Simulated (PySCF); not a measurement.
C₄H₉ClSi: NMR shielding calculation

System: C₄H₉ClSi.
Method: GIAO wB97X-D/pcSseg-1 NMR shielding, non-relativistic, IEF-PCM chloroform (PySCF 2.14.0).

The geometry comes from this level: PBE0-D3(BJ)/def2-SVP. Figures and captions count atoms from 1; the log counts them from 0 in places.

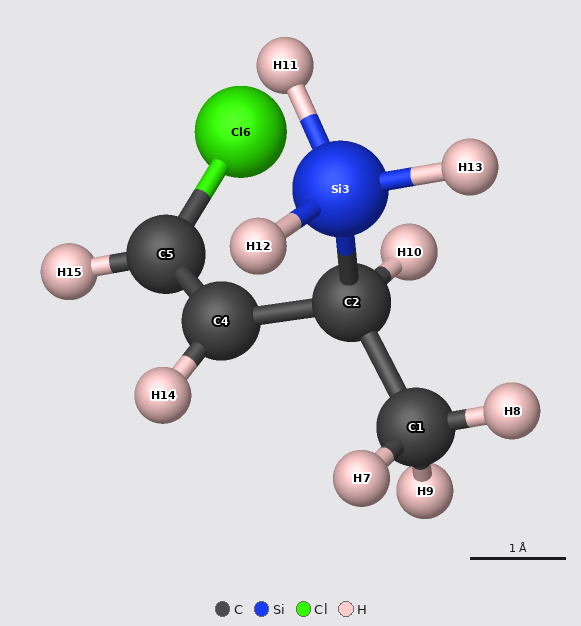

*The input geometry (ball-and-stick view, seen at a tilt; atoms are numbered from 1 in the order of the input).*

Bond lengths as drawn: C–C 1.34 to 1.53 Å, C–Cl 1.73 Å, C–H 1.09 to 1.10 Å, C–Si 1.91 Å and H–Si 1.49 to 1.50 Å.

## Input
```
{"job": {"xc": "wB97X-D", "basis": "pcSseg-1", "solvent": "chloroform", "kind": "nmr", "pop": false}, "charge": 0, "multiplicity": 1}
C      0.716630    -1.650744     0.037681
C      0.093091    -0.298085    -0.308479
Si     1.364568     1.117355    -0.196047
C     -1.064856     0.047306     0.565749
C     -2.176477     0.696301     0.207751
Cl    -2.476852     1.243117    -1.406213
H      1.087917    -1.669694     1.075428
H      1.566897    -1.881063    -0.621839
H     -0.018385    -2.464602    -0.066140
H     -0.247642    -0.297857    -1.358667
H      0.742171     2.403946    -0.627038
H      1.841716     1.245713     1.217151
H      2.542646     0.814126    -1.069745
H     -0.994343    -0.232646     1.623823
H     -2.981493     0.934819     0.904672
```

The first line tells a small driver script what to run in PySCF; the rest is the geometry in Å.

Machine: 1 CPU thread, shared host.

Command:
```bash
OMP_NUM_THREADS=1 python <driver script> task.json out
```

## Log
```
coarse grid: 13176 points
cycle   1  E = -907.3309843033  dE =  5.258e-01  |g| = 2.927e-01  |ddm| = 3.343e+00
cycle   2  E = -907.3457935550  dE = -1.481e-02  |g| = 2.307e-01  |ddm| = 5.072e-01
cycle   3  E = -907.3575248385  dE = -1.173e-02  |g| = 4.911e-02  |ddm| = 2.060e-01
cycle   4  E = -907.3581762985  dE = -6.515e-04  |g| = 1.763e-02  |ddm| = 6.528e-02
cycle   5  E = -907.3582527864  dE = -7.649e-05  |g| = 3.869e-03  |ddm| = 2.438e-02
cycle   6  E = -907.3582577180  dE = -4.932e-06  |g| = 1.282e-03  |ddm| = 7.864e-03
final grid: 116856 points
cycle   7  E = -907.4026917741  dE = -1.580e-04  |g| = 4.276e-03  |ddm| = 3.686e-02
cycle   8  E = -907.4026952886  dE = -3.514e-06  |g| = 2.713e-03  |ddm| = 8.940e-03
cycle   9  E = -907.4026966727  dE = -1.384e-06  |g| = 5.472e-04  |ddm| = 2.701e-03
cycle  10  E = -907.4026967567  dE = -8.401e-08  |g| = 2.704e-04  |ddm| = 9.223e-04
cycle  11  E = -907.4026967751  dE = -1.837e-08  |g| = 6.291e-05  |ddm| = 3.282e-04
cycle  12  E = -907.4026967768  dE = -1.733e-09  |g| = 2.897e-05  |ddm| = 1.419e-04
cycle  13  E = -907.4026967771  dE = -2.842e-10  |g| = 7.481e-06  |ddm| = 4.796e-05
```

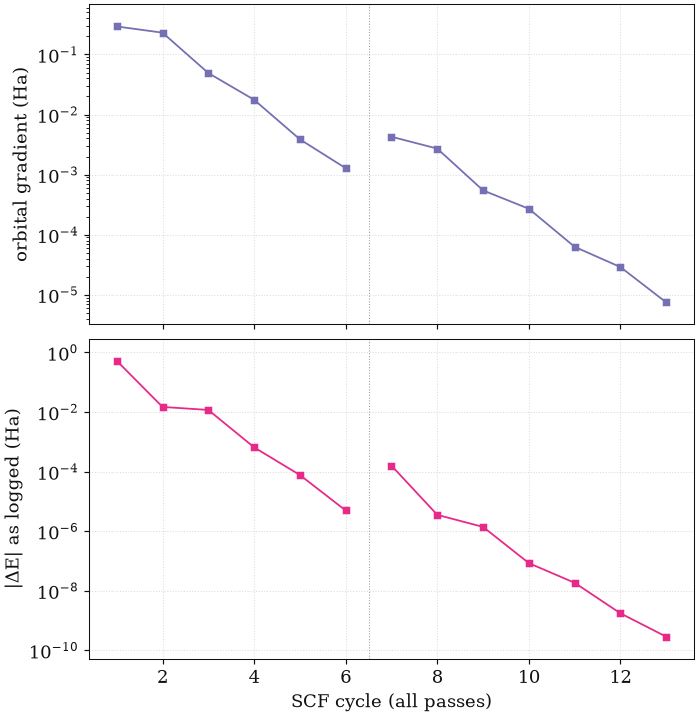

*Convergence of the self-consistent field: orbital gradient and size of the energy change against the SCF cycle. The dotted line marks the change from a coarse to the final integration grid.*

The first 6 cycles use a coarse grid, the final grid takes over at cycle 7, and the field converges after 13 cycles in all.

```
converged SCF energy = -907.4026967771

GIAO shielding tensors (ppm)
atom      isotropic    diamagn.    paramagn.     s11        s22        s33       span
  0 C      167.510     245.244     -77.733    154.709    161.994    185.829     31.120
  1 C      166.814     249.725     -82.911    153.403    167.590    179.448     26.045
  2 Si     410.811     879.239    -468.428    373.555    393.223    465.655     92.099
  3 C       38.227     257.029    -218.802    -81.380     55.679    140.380    221.760
  4 C       57.672     252.990    -195.319    -41.600     94.768    119.847    161.447
  5 Cl     782.970    1147.791    -364.821    569.927    825.771    953.212    383.285
  6 H       30.197      29.715       0.482     26.321     28.180     36.088      9.767
  7 H       30.093      29.026       1.067     25.413     27.854     37.013     11.600
  8 H       30.004      28.750       1.254     25.157     27.801     37.054     11.896
  9 H       28.976      31.523      -2.547     24.184     29.060     33.684      9.500
 10 H       27.575      28.908      -1.333     23.387     27.373     31.964      8.577
 11 H       27.758      29.096      -1.337     24.812     25.927     32.537      7.725
 12 H       27.498      28.875      -1.378     24.288     25.234     32.971      8.683
 13 H       25.420      31.844      -6.424     23.737     24.325     28.198      4.461
 14 H       25.388      28.670      -3.282     20.483     27.137     28.546      8.063
```

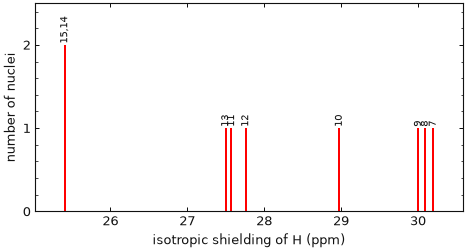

*Isotropic shieldings of the hydrogen nuclei in this fixed geometry, labelled by atom number; shielding grows to the right, so chemical shift grows to the left.*

The least shielded is H15 (25.4 ppm), the most shielded H7 (30.2 ppm).

## Summary

| quantity | value |
| --- | --- |
| outcome | converged |
| total energy | −907.402697 hartree |
| HOMO | −8.79 eV |
| LUMO | 1.64 eV |
| dipole moment | 2.06 D |
| isotropic shielding, C | 38.2 to 167.5 ppm |
| isotropic shielding, Si | 410.8 ppm |
| isotropic shielding, Cl | 783.0 ppm |
| isotropic shielding, H | 25.4 to 30.2 ppm |
| wall time | 54 s |
| peak memory | 1.1 GiB |

Hardware used: one thread of AMD EPYC. The machine was shared with other jobs.
